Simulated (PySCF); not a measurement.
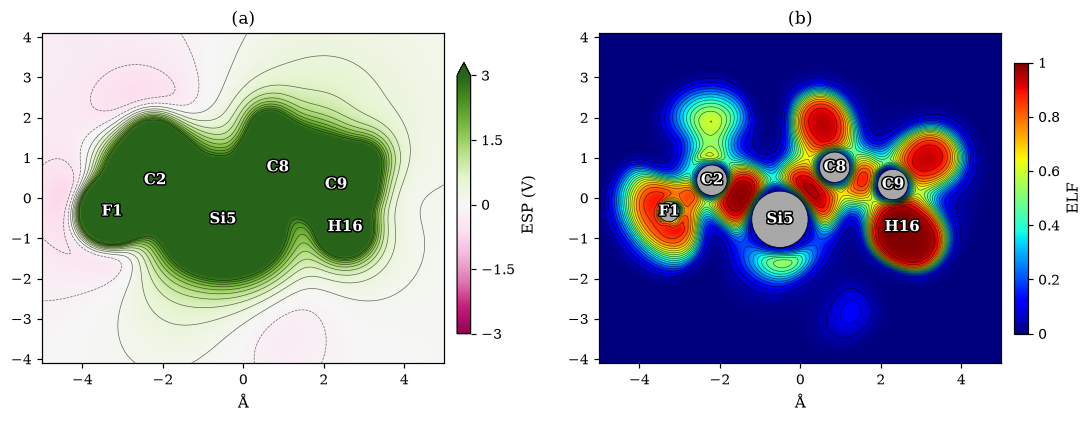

C5H8ClF3Si. (a) electrostatic potential; (b) ELF on the plane of atoms C8, C9 and H16. Grey discs cover the atomic cores in the ELF map.

Geometry: GFN2-xTB.

These are results of PBE0/pcSseg-1, SCF density, gas phase, non-relativistic in PySCF 2.14.0, not measurements.

| atom | x (Å) | y (Å) | z (Å) |
| --- | --- | --- | --- |
| F | 2.4698 | 1.8432 | -1.3358 |
| C | 1.2285 | 1.3320 | -1.4689 |
| F | 1.3033 | 0.4364 | -2.4758 |
| F | 0.4568 | 2.3375 | -1.9197 |
| Si | 0.5704 | 0.5297 | 0.1867 |
| C | 2.0179 | -0.5884 | 0.7423 |
| Cl | 1.5801 | -1.3809 | 2.2840 |
| C | -0.9654 | -0.4456 | -0.2696 |
| C | -1.7724 | -1.1264 | 0.8082 |
| C | -2.3411 | 0.0546 | 0.1059 |
| H | 0.3779 | 1.6401 | 1.1195 |
| H | 2.9351 | -0.0315 | 0.9274 |
| H | 2.2374 | -1.3872 | 0.0347 |
| H | -0.9192 | -0.9779 | -1.2153 |
| H | -2.1774 | -2.1028 | 0.5909 |
| H | -1.4524 | -1.0104 | 1.8316 |
| H | -2.4189 | 0.9854 | 0.6455 |
| H | -3.1394 | -0.1012 | -0.6033 |

What does the map show?

Answer.
- The plane passes through F, C, Si and H nuclei.
- C–F (1.35 Å): the ELF peaks at about 0.85 between the atoms: a polar covalent bond.
- C–C (1.51 Å): the ELF peaks at about 0.85 between the atoms, as expected for localised, covalent bonding.
- C–Si (1.88 Å): the ELF peaks at about 0.95 between the atoms (a covalent bond).
- C–H (1.08 Å): the ELF climbs to about 1 towards the hydrogen, as it does in any bond to H (an ordinary covalent bond to hydrogen).
- C–Si (1.95 Å): the ELF peaks at about 1 between the atoms: localised, covalent bonding.
- The ELF also peaks beside F1, away from the bonds: lone-pair regions.
- Outside the dense part of the molecule the potential is most negative (−0.7 V) near F1.

Time and hardware: the PBE0/pcSseg-1 NMR shielding run behind this (18 atoms in its input) needed 1.8 min of wall time on one thread of Arm Neoverse N1, with a peak memory of 1 GiB. The host was shared, so the time is rough.
